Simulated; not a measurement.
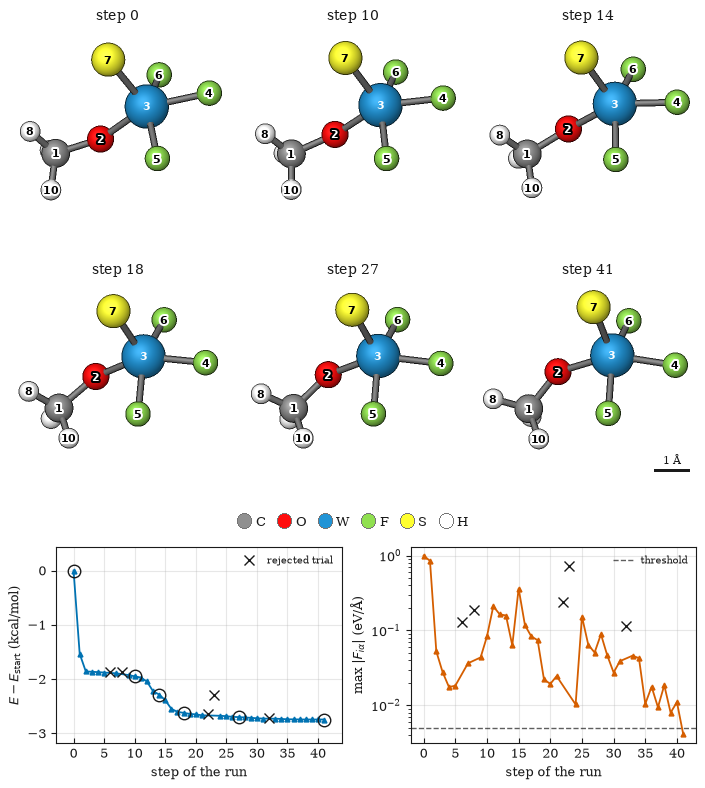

Frames of a relaxation of CH₃F₃OSW, marked on the history of the run. Style: ball-and-stick. Shown from a free direction.

The start comes from PBE-D4/def2-SVP.

All numbers below come from an electronic-structure code, RKS PBE0-D4/def2-TZVP.

Input
```yaml
crystal:
  periodic: [false, false, false]
  atoms:
    - {symbol: C, position_ang: [0.658310, -1.712909, 0.025545]}
    - {symbol: O, position_ang: [-0.138231, -0.560207, 0.049405]}
    - {symbol: W, position_ang: [-0.553898, 1.244703, -0.008628]}
    - {symbol: F, position_ang: [-1.767677, 2.695423, -0.048498]}
    - {symbol: F, position_ang: [-1.073324, 1.033210, -1.809251]}
    - {symbol: F, position_ang: [-1.024862, 1.168055, 1.814539]}
    - {symbol: S, position_ang: [1.376265, 2.145525, -0.076639]}
    - {symbol: H, position_ang: [1.732669, -1.424750, 0.013067]}
    - {symbol: H, position_ang: [0.449381, -2.330184, 0.924781]}
    - {symbol: H, position_ang: [0.424468, -2.309966, -0.881521]}
basis:
  gaussian: {orbitals: def2-TZVP}
hamiltonian: {xc: pbe0, dispersion: d4}
relax: {f_tol: 0.005, max_steps: 150}
```

Launched with:
```bash
dft run in.yaml --threads 4 --pin off --events-out ev --progress --plain --max-ram 11315MiB
```

Describe the path.

After 36 accepted moves (41 points after the start) the energy has fallen by 2.74 kcal/mol. Largest force component: 1 eV/Å at the start, 0.0041 eV/Å at the end. The line search rejected the trial steps at points 6, 8, 22, 23, 32 of the run, counted from 0. The largest move after the best rigid fit is that of O2, 0.72 Å. Largest moves by element: O 0.72 Å, F 0.63 Å, H 0.63 Å, S 0.54 Å, W 0.20 Å, C 0.10 Å. Some distances before and after: W3–F4 1.892 → 1.858 Å, W3–F6 1.885 → 1.857 Å, W3–S7 2.131 → 2.106 Å, O2–W3 1.853 → 1.836 Å. Among the angles between lasting bonds that change: C1–O2–W3 158.2° → 144.5°, O2–W3–F4 153.1° → 148.9°, O2–W3–F5 89.0° → 85.0°. Among other motions, groups turn about C1–O2 by about 125°, O2–W3 by about 120°. From step 0 to 10: F5 moves most (0.19 Å), energy −1.95 kcal/mol. From step 10 to 14: F and H atoms move most (0.21 Å), energy −0.34 kcal/mol. From step 14 to 18: F and H atoms move most (0.27 Å), energy −0.34 kcal/mol. From step 18 to 27: H8 moves most (0.14 Å), energy −0.08 kcal/mol. From step 27 to 41: O2 moves most (0.26 Å), energy −0.04 kcal/mol.

| step | E − E(0), kcal/mol | largest force component, eV/Å | note |
| --- | --- | --- | --- |
| 0 | 0.00 | 0.9959 |  |
| 1 | -1.53 | 0.8491 |  |
| 2 | -1.86 | 0.0525 |  |
| 3 | -1.86 | 0.0277 |  |
| 4 | -1.87 | 0.0175 |  |
| 5 | -1.88 | 0.0183 |  |
| 6 | -1.87 | 0.1315 | rejected |
| 7 | -1.89 | 0.0364 |  |
| 8 | -1.88 | 0.1862 | rejected |
| 9 | -1.93 | 0.0436 |  |
| 10 | -1.95 | 0.0832 |  |
| 12 | -2.04 | 0.1645 |  |
| 13 | -2.22 | 0.1581 |  |
| 15 | -2.39 | 0.3628 |  |
| 17 | -2.60 | 0.0832 |  |
| 18 | -2.62 | 0.0740 |  |
| 20 | -2.65 | 0.0193 |  |
| 21 | -2.67 | 0.0245 |  |
| 23 | -2.29 | 0.7261 | rejected |
| 25 | -2.68 | 0.1533 |  |
| 26 | -2.69 | 0.0642 |  |
| 28 | -2.71 | 0.0888 |  |
| 30 | -2.72 | 0.0274 |  |
| 31 | -2.73 | 0.0389 |  |
| 33 | -2.73 | 0.0460 |  |
| 34 | -2.73 | 0.0426 |  |
| 36 | -2.74 | 0.0177 |  |
| 38 | -2.74 | 0.0185 |  |
| 39 | -2.74 | 0.0080 |  |
| 41 | -2.74 | 0.0041 |  |

Timing: the PBE0-D4/def2-TZVP relaxation behind this (10 atoms in its input) took 4.8 min on 4 threads of Arm Neoverse V1. The host was shared, so the time is rough. The program was a development build.
